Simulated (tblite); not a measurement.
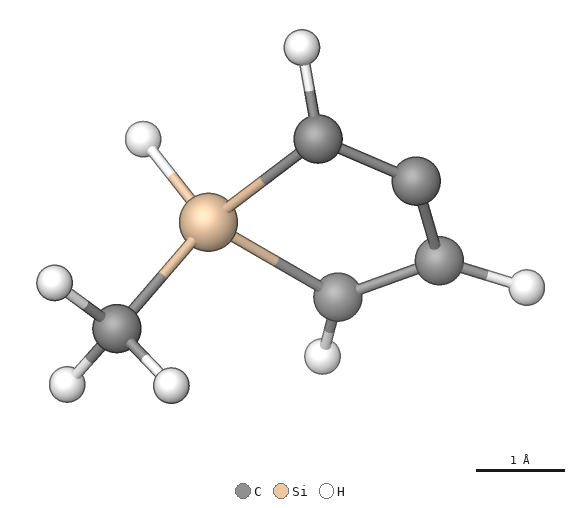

C₅H₇Si (multiplicity 2), before the relaxation. The picture is a ball-and-stick view, seen at a tilt.

Method: GFN2-xTB geometry optimisation, gas phase (tblite 0.8.0).

```xyz
13

C     1.8601   -0.7381    0.0726
Si    0.2655   -0.0382    0.7098
C    -0.1007    1.7340   -0.0241
C    -1.1735    1.4281   -0.7190
C    -1.8899    0.2099   -0.8916
C    -1.2896   -0.7692   -0.2015
H     1.9681   -1.7831    0.3523
H     2.7196   -0.1849    0.4744
H     1.9034   -0.6824   -1.0175
H     0.0919   -0.0607    2.1972
H    -0.0190    2.5826    0.6356
H    -2.7798    0.1087   -1.5063
H    -1.5606   -1.8063   -0.0997
```

> Where does the relaxation end?

The largest move after the best rigid fit is that of H11, 0.45 Å. By element the largest moves are H 0.45 Å, C 0.19 Å, Si 0.08 Å. Near-neighbour distances that change, for instance: Si2–C6 1.945 → 1.891 Å, C1–Si2 1.854 → 1.898 Å, Si2–H10 1.498 → 1.467 Å, C4–C5 1.424 → 1.440 Å. Bond angles that change, for instance: C3–C4–C5 132.4° → 120.8°, Si2–C3–H11 118.0° → 126.7°, Si2–C3–C4 98.1° → 106.2°. After 50 geometry steps the energy has fallen by 14.1 kcal/mol.

Final geometry:

```xyz
13

C     1.8948   -0.7122    0.1057
Si    0.2130   -0.0993    0.7369
C    -0.2433    1.6677    0.0835
C    -1.3198    1.5208   -0.6437
C    -1.9127    0.2216   -0.8308
C    -1.2812   -0.7819   -0.1998
H     2.0448   -1.7543    0.3697
H     2.7043   -0.1390    0.5457
H     1.9695   -0.6254   -0.9741
H     0.0769   -0.1776    2.1957
H     0.2774    2.5821    0.2924
H    -2.7971    0.0994   -1.4397
H    -1.6309   -1.8014   -0.2593
```

After the run, drawn alike:

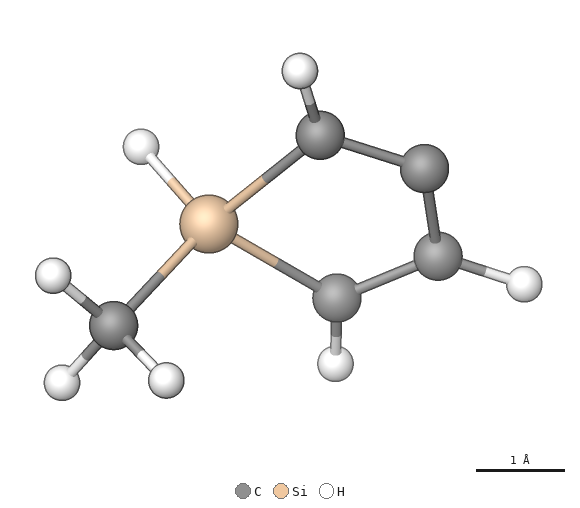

Cost: the GFN2-xTB geometry optimisation behind this (13 atoms in its input) took 0.2 s on one thread of Intel Xeon 6975P-C, with a peak memory of 0.18 GiB. The host was shared with other jobs, which can slow a run.
